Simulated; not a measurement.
# Single-point calculation, with input and output: BN

The run: single-point calculation of BN (I-42d, 8 atoms in the cell). Method and program: DFT, PBE, plane waves, PAW.

The structure was made by a generator, so it may or may not be a known phase.

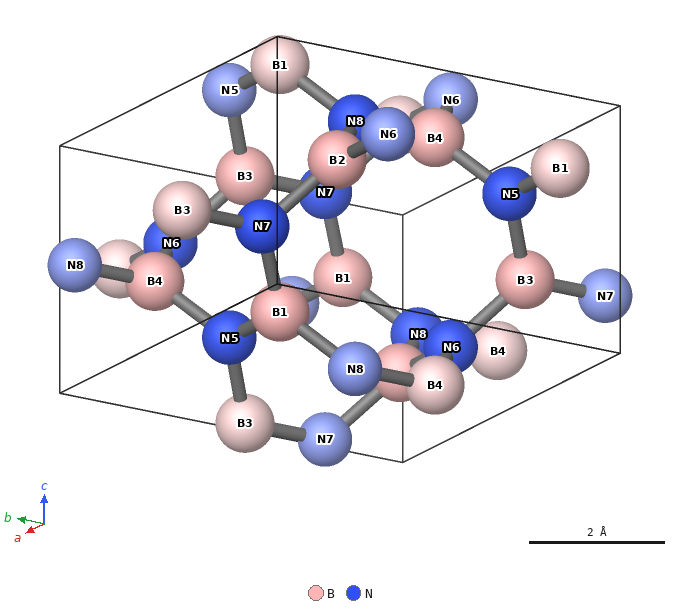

*The input geometry (ball-and-stick view of the cell 2 times as large as that of the calculation, set on its symmetry axes, seen at an oblique angle; neighbours outside the cell are drawn fainter; atoms are numbered from 1 in the order of the input).*

**The input**
```yaml
crystal:
  lattice:
    - [-3.0163856422, 3.0163856422, 1.939362287]
    - [3.0163856422, -3.0163856422, 1.939362287]
    - [3.0163856422, 3.0163856422, -1.939362287]
  atoms:
    - { symbol: B, position: [0.875, 0.5064443831, 0.1314443831] }
    - { symbol: B, position: [0.375, 0.7435556169, 0.8685556169] }
    - { symbol: B, position: [0.4935556169, 0.625, 0.3685556169] }
    - { symbol: B, position: [0.2564443831, 0.125, 0.6314443831] }
    - { symbol: "N", position: [0.875, 0.7397314239, 0.3647314239] }
    - { symbol: "N", position: [0.375, 0.5102685761, 0.6352685761] }
    - { symbol: "N", position: [0.2602685761, 0.625, 0.1352685761] }
    - { symbol: "N", position: [0.4897314239, 0.125, 0.8647314239] }
basis:
  ecutwfc: 420
  ecutrho_ratio: 0
kpoints:
  mp_grid: { grid: [8, 8, 8] }
hamiltonian:
  xc: pbe
scf:
  occupations: { method: gaussian, width: 0.02 }
  max_iter: 75
output:
  forces: true
  eigenvalues: true
  stress: true
```

Run on 1 thread of Arm Neoverse N1, 24 GiB of memory available, shared host.

Launch command:
```bash
dft run input.yaml --threads 1 --pin off --max-ram 2560MiB --backend cpu --events-out ev --progress --plain --runs-dir out
```

**What the program printed**
```
Error: invalid value for `basis.ecutrho_ratio`: must be in [1, 1024]; got 0
```

**Outcome**

```json
{"quantity": "outcome", "value": "refused by the program"}
{"quantity": "space group (tolerance 0.01 Å)", "value": "I-42d (122)"}
```

**Diagnosis**

This input holds a deliberate fault: a density cutoff under the waves' (`basis.ecutrho_ratio`). The density grid cannot represent the products of the waves. The program refused the input: “invalid value for `basis.ecutrho_ratio`: must be in [1, 1024]; got 0”

Cost: the run behind this (8 atoms in its input) lasted 0.07 s of wall time on one thread of Arm Neoverse N1. The machine was shared, so the time is rough. The program was a development build.
